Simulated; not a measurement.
# Which axis? Three views of GeCl₂

GeCl₂, tetragonal, space group P4₃2₁2 (No. 96), with a = 6.360 Å and c = 8.767 Å. Cell and atoms were relaxed with r²SCAN.

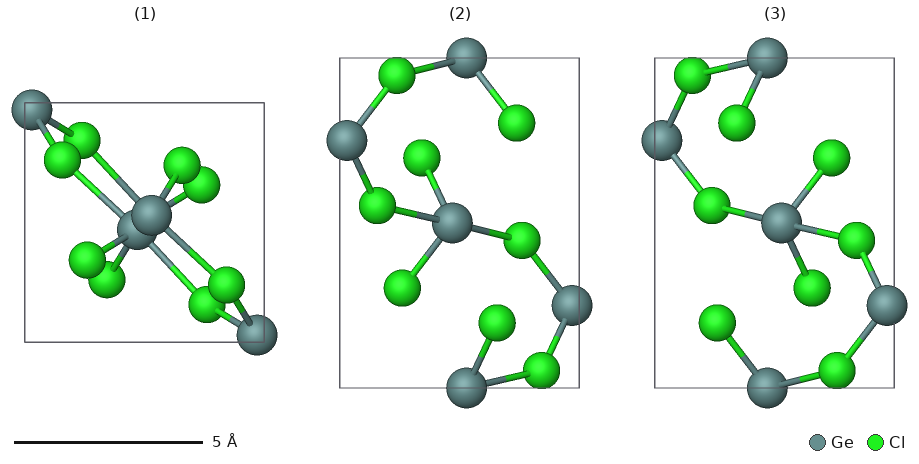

**Which panel looks down c?** Panel (1). Down c the outline of a tetragonal cell is a square, 6.36 Å on a side. The other two show rectangles of 6.36 by 8.77 Å.

The structure was constructed for the calculation and doesn't come from an experiment.

Run time: 2.9 min on 8 threads of Arm Neoverse N1, shared host (cell relaxation, r2SCAN, GeCl2, 12 atoms, k-mesh 4×4×4, cutoff 500 eV).
